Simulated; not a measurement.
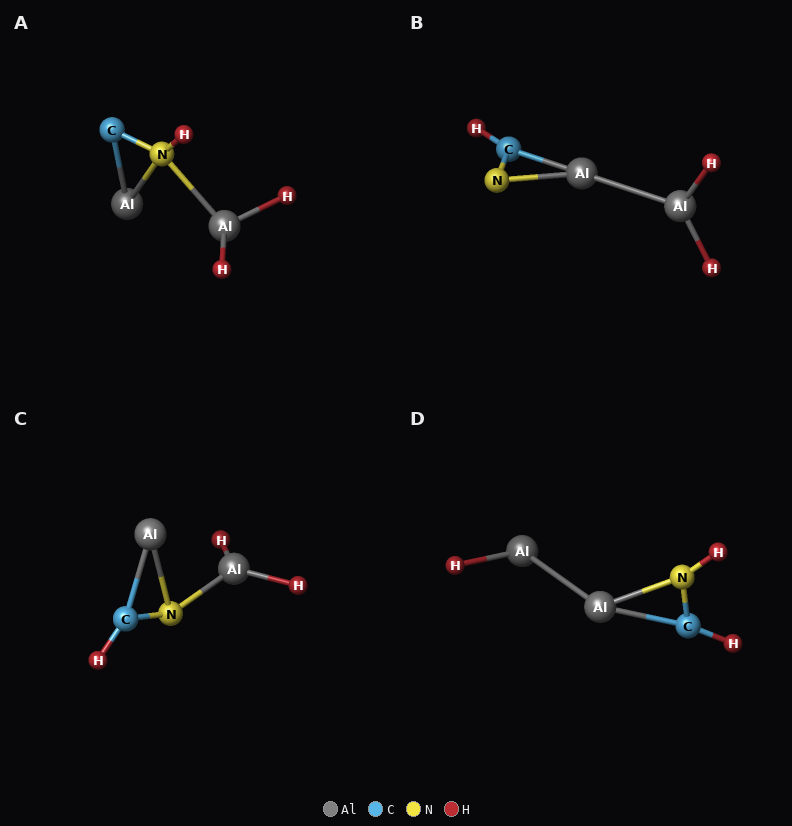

4 stationary structures of one formula. Geometries: PBE0-D4/def2-TZVP. Electronic energies: r2SCAN-D4/def2-TZVPP, without zero-point energy. No frequency run is at hand to confirm each as a minimum. Each is one conformer, not always the lowest.

### Rank them by energy, lowest first.

C is lowest (Cs); B lies 135.7 kJ/mol above it (Cs), D lies 165.2 kJ/mol above it (C1), A lies 199.8 kJ/mol above it (Cs).

Run times: 4 timed runs behind this (r2SCAN-D4/def2-TZVPP; inputs of 7 atoms) needed 4.4 to 6 s of wall time each, on 2 threads of Arm Neoverse V1. The hosts were shared with other jobs. The program was a development build.
